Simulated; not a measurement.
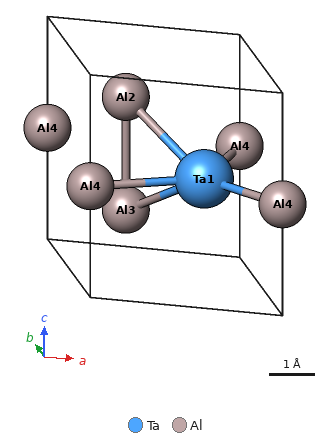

**Figure 1.** The input geometry (ball-and-stick view of the cell of the calculation, seen slightly off an axis; atoms are numbered from 1 in the order of the input).

**Single-point calculation of TaAl3**

- system: TaAl3 (P-6m2, 4 atoms in the cell)
- method: DFT, PBE, plane waves, PAW, Ueff = 5 eV on Ta d, no spin polarisation

The structure was made by a generator, so it may or may not be a known phase. Figures and captions count atoms from 1; the log counts them from 0 in places.

## Input file
```yaml
crystal:
  lattice:
    - [4.4922994791, 0.0, 0.0]
    - [-2.2461497396, 3.8904454703, 0.0]
    - [0.0, 0.0, 5.189649475]
  atoms:
    - { symbol: Ta, position: [0.6666666667, 0.3333333333, 0.5] }
    - { symbol: Al, position: [0.3333333333, 0.6666666667, 0.7534296144] }
    - { symbol: Al, position: [0.3333333333, 0.6666666667, 0.2465703856] }
    - { symbol: Al, position: [0.0, 0.0, 0.5] }
basis:
  ecutwfc: 420
kpoints:
  mp_grid: { grid: [12, 12, 10] }
hamiltonian:
  xc: pbe
  hubbard: { sites: [{ species: Ta, l: d, u_eff: 5.0 }], double_counting: amf }
scf:
  occupations: { method: gaussian, width: 0.1 }
  initial_density: { chi_scale: 0.1 }
output:
  forces: true
  eigenvalues: true
  stress: true
```

Run on 1 thread of Intel Xeon @ 2.70GHz, 189 GiB of memory available, shared host.

Command:
```bash
dft run input.yaml --threads 1 --pin off --max-ram 2560MiB --backend cpu --events-out ev --progress --plain --runs-dir out
```

## Log
```
Ta: projections on atomic orbitals take those of the free atom [Kr 4d10 4f14] 5s2 5p6 5d3 6s2, of charge +0.00 (hamiltonian.pseudopotentials.projection_atoms); the dataset's partial waves leave at most 6.0e-5 of an orbital's norm unspanned inside its sphere
Al: projections on atomic orbitals take those of the free atom [Ne] 3s2 3p1, of charge +0.00 (hamiltonian.pseudopotentials.projection_atoms); the dataset's partial waves leave at most 3.3e-8 of an orbital's norm unspanned inside its sphere
Engine: dft, x86_64-unknown-linux-gnu
Pseudopotentials: kind: paw
Pseudopotential: Ta, paw, valence charge 13, recommended cutoff 420 eV (normal), Ta.paw
Pseudopotential: Al, paw, valence charge 3, recommended cutoff 420 eV (normal), Al.paw
Functional definition: PBE
  parameter kappa = 0.804
  parameter beta = 0.06672455060314922
  exchange = pbe_x(kappa = kappa, mu = beta*pi^2/3)
  correlation = pbe_c(beta = beta)
Crystal: 4 atoms, lattice volume = 90.700 Å³
Basis set: ecut = 420 eV, 1811 PW (Γ), exchange–correlation on 64×64×72 points (8 copies of the dense FFT grid, shifted against one another)
Bands: 15, of which v1, the nominal top of the filled ones, is band 11 counted from 1 (10 counted from 0)
Symmetry: 12 space group operations
Space group: P-6m2 (ITA 187), of the structure as read, at distance tolerance 4.5e-5 Å
k-points: 114 of 1440 (time reversal used)
Non-local potential: Ta, projectors of the file, l = 0: 3, l = 1: 2, l = 2: 2, l = 3: 1
Non-local potential: Al, projectors of the file, l = 0: 2, l = 1: 2, l = 2: 1
PAW form: soft (Blöchl's): semilocal exchange-correlation on the pseudo side does not see the compensation charge
PAW one-centre angular grid: Ta, 590 points (default); XC on 64 Gauss nodes
PAW one-centre angular grid: Al, 110 points (default); XC on 64 Gauss nodes
Initial density: superposition of atomic densities (chi_scale 0.1, normalization cell, long waves kept (reshape's long-wave potential 0.00 eV rms))
Initial wavefunctions: pseudopotential atomic-orbital guess
Functional: x = pbe(κ = 0.804, μ = 0.2195149727645171), c = pbe(β = 0.06672455060314922)
SCF iter   1: F=—  HF=-11542.645936 eV  |F-HF|=—  |Δ(HF+E_count)|=         —  Δρ=3.71e-2  dr2=3.05e0  ethr=3.10e-3  ⟨swp⟩=5.9  Hψ=10278  notcnv=0
preconditioner: auto → Kerker (q_TF=auto, 2.155 Å⁻¹)  [metal: Δε(μ)=0.002 eV  Ē_g=4.661 eV  σ=0.100 eV  W_gap=0.01  n_scr=20 (ndim 8)  ℏωp=14.6 eV  f_vac=0.000  D(μ)=2.77/eV (n_scr^D=20)]
SCF iter   2: F=—  HF=-11542.566258 eV  |F-HF|=—  |Δ(HF+E_count)|=   7.97e-2  Δρ=2.44e-2  dr2=1.23e0  ethr=3.10e-3  ⟨swp⟩=2.0  Hψ=3029  notcnv=0  defer=5
SCF iter   3: F=—  HF=-11542.537441 eV  |F-HF|=—  |Δ(HF+E_count)|=   2.88e-2  Δρ=7.24e-3  dr2=1.14e-1  ethr=3.10e-3  ⟨swp⟩=2.3  Hψ=2964  notcnv=0  defer=5
SCF iter   4: F=—  HF=-11542.550678 eV  |F-HF|=—  |Δ(HF+E_count)|=   1.32e-2  Δρ=5.87e-3  dr2=4.05e-2  ethr=5.18e-4  ⟨swp⟩=2.2  Hψ=3133  notcnv=0  defer=8
SCF iter   5: F=—  HF=-11542.571012 eV  |F-HF|=—  |Δ(HF+E_count)|=   2.03e-2  Δρ=3.52e-3  dr2=1.46e-2  ethr=1.84e-4  ⟨swp⟩=2.8  Hψ=3234  notcnv=0  defer=8
SCF iter   6: F=—  HF=-11542.587396 eV  |F-HF|=—  |Δ(HF+E_count)|=   1.64e-2  Δρ=1.66e-3  dr2=1.93e-3  ethr=6.62e-5  ⟨swp⟩=2.1  Hψ=3075  notcnv=0  defer=8
SCF iter   7: F=—  HF=-11542.592684 eV  |F-HF|=—  |Δ(HF+E_count)|=   5.29e-3  Δρ=3.58e-4  dr2=1.43e-4  ethr=8.80e-6  ⟨swp⟩=2.0  Hψ=3662  notcnv=0  defer=8
SCF iter   8: F=—  HF=-11542.592733 eV  |F-HF|=—  |Δ(HF+E_count)|=   4.87e-5  Δρ=7.05e-5  dr2=7.85e-6  ethr=6.51e-7  ⟨swp⟩=2.5  Hψ=3259  notcnv=0  defer=8
SCF iter   9: F=—  HF=-11542.592738 eV  |F-HF|=—  |Δ(HF+E_count)|=   4.95e-6  Δρ=2.48e-5  dr2=1.13e-6  ethr=3.57e-8  ⟨swp⟩=2.0  Hψ=2475  notcnv=0  defer=8
SCF iter  10: F=-11542.592738 eV  HF=-11542.592738 eV  |F-HF|=4.92e-9  |Δ(HF+E_count)|=   5.56e-7  Δρ=3.97e-6  dr2=2.80e-8  ethr=4.55e-10  ⟨swp⟩=4.7  Hψ=9416  notcnv=0
SCF 1 converged in 10 iterations: F = -11542.592738 eV  dr2 = 2.80e-8
  greatest PAW one-centre occupation: 0.999 electrons in one spin orbital (limit 2), on the Ta atom at site 0 (counted from 0), in its partial waves of l = 0
```

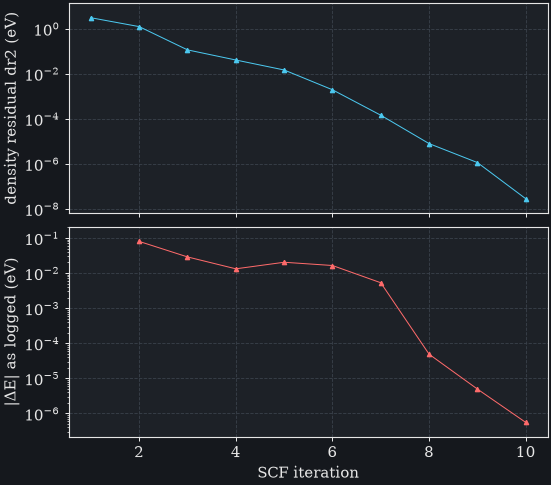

**Figure 2.** Convergence of the self-consistent field: density residual dr2 and size of the energy change against the SCF iteration. The residual falls at every step.

```
SCF converged after 10 iterations
Free energy (F): -11542.592738 eV
Harris-Foulkes:  -11542.592738 eV  (|F-HF|=4.92e-9)
Internal energy: -11542.575248 eV  (E = F + TS)
E sigma→0 (E₀):  -11542.583993 eV
Entropy (-TS):   -0.017491 eV (-4.373 meV/atom)
Fermi energy:    7.040134 eV
--- Per-component energies (eV) ---
  E_band       = -231.164564
  E_kinetic    = 432.468951
  E_local      = -1341.264811  (includes V_loc(G=0)·N_el)
  E_nonlocal   = 47.845652
  E_hartree    = 521.456202
  E_xc         = -334.540472
  E_vxc        = -286.662063  (∫ρ·V_xc dr)
  E_hubbard    = -1.075450  (on-site DFT+U / exact-exchange correction)
  E_vhub       = -2.150902  (the Hubbard potential's part of the band-sum identity)
  E_paw        = -9799.176166  (= ΣΔE_a)
  E_vpaw       = -124.312497  (= ΣTr[D̂ρ^β])
  E_aug_tail   = 0.000149  (compensation charges beyond the density's cutoff)
  E_ewald      = -1068.289301
  E_smearing   = -0.017491  (= −TS)
  E_closure    = 0.000000  (closes the sum)
  Σ components = -11542.592738   (vs F -11542.592738, Δ=0.00e0)
DFT+U double counting: amf (around mean field; hamiltonian.hubbard.double_counting)
--- Forces (eV/Å), atoms counted from 1 ---
  atom   1  Ta     0.00000000    -0.00000000    -0.00000000
  atom   2  Al    -0.00000000     0.00000000    -0.08444878
  atom   3  Al    -0.00000000     0.00000000     0.08444878
  atom   4  Al    -0.00000000     0.00000000     0.00000000
  max |Σ_I F_I| component: 7.75e-17 eV/Å
--- Stress (GPa, compression-positive) ---
        0.591120       0.000000       0.000000
        0.000000       0.591120       0.000000
        0.000000       0.000000       1.665943
  P = ⅓ Tr σ = 0.9494 GPa (9.494 kbar)
--- Band table (eV; the first three rows and the last of 114) ---
  k-point 0: bands = ["-60.3496", "-26.9504", "-26.9326", "-26.9326", "-2.2209", "3.8109", "4.0960", "4.0960", "4.1420", "6.4398", "6.4398", "7.3900", "8.9955", "8.9955", "9.8447"]
  k-point 1: bands = ["-60.3496", "-26.9504", "-26.9326", "-26.9326", "-2.1847", "3.0887", "4.1067", "4.1067", "4.9380", "6.4071", "6.4071", "7.4198", "9.0490", "9.0490", "9.8363"]
  k-point 2: bands = ["-60.3497", "-26.9505", "-26.9326", "-26.9326", "-2.0838", "2.3286", "4.1353", "4.1353", "5.9168", "6.3260", "6.3260", "7.5034", "9.1868", "9.1868", "9.7773"]
  k-point 113: bands = ["-60.3493", "-26.9496", "-26.9417", "-26.9407", "0.8012", "1.6401", "1.9455", "2.9122", "3.8378", "6.1507", "7.1539", "7.3366", "7.4629", "9.5900", "9.6931"]
Occupation matrices written to [file]
```

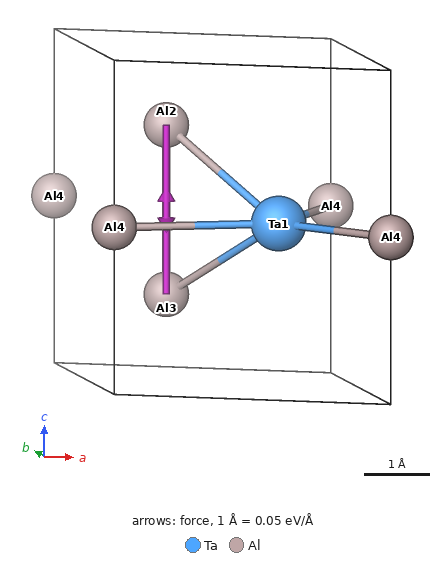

**Figure 3.** Forces on the atoms as pink arrows (ball-and-stick view of the cell of the calculation, seen slightly off an axis; atoms are numbered from 1 in the order of the input). The largest act on Al2, Al3 (0.08 eV/Å). The geometry is not a stationary point of this energy.

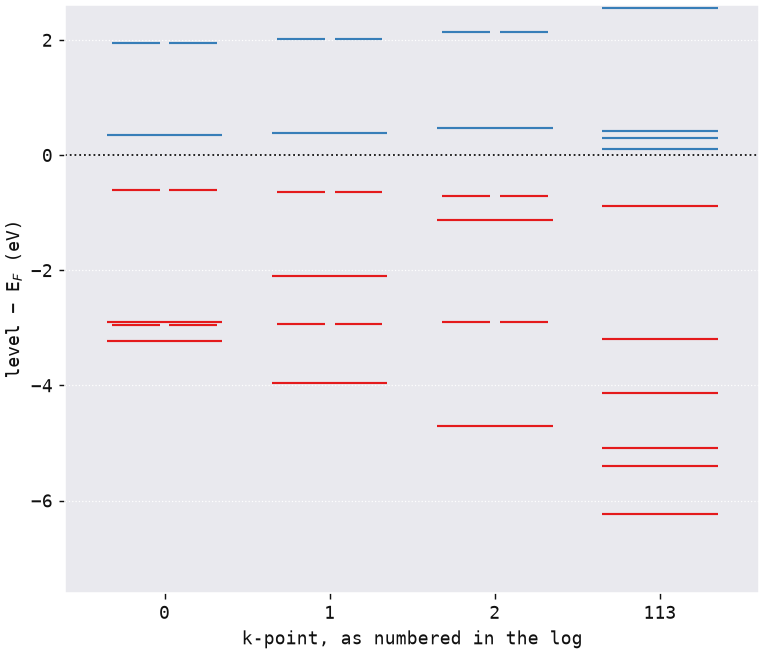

**Figure 4.** Kohn–Sham levels near the Fermi level (dotted) at the few k-points that the log prints; levels within 0.02 eV of each other stand side by side. The system is metallic on the full mesh.

## Key numbers

```json
{"quantity": "outcome", "value": "converged"}
{"quantity": "space group (tolerance 0.01 Å)", "value": "P-6m2 (187)"}
{"quantity": "electrons treated", "value": "22"}
{"quantity": "free energy", "value": "−11542.5927 eV"}
{"quantity": "Fermi energy", "value": "7.040 eV"}
{"quantity": "gap on the k-point mesh", "value": "none (metallic)"}
{"quantity": "pressure", "value": "0.95 GPa"}
{"quantity": "largest force (length of the vector)", "value": "0.084 eV/Å"}
{"quantity": "wall time", "value": "18 s"}
{"quantity": "peak memory", "value": "0.59 GiB"}
```

Settings chosen away from the usual ones: hamiltonian.hubbard set to {"sites": [{"species": "Ta", "l": "d", "u_eff": 5.0}], "double_counting": "amf"}; scf.initial_density.chi_scale set to 0.1. Spin–orbit coupling is left out, which matters for Ta.
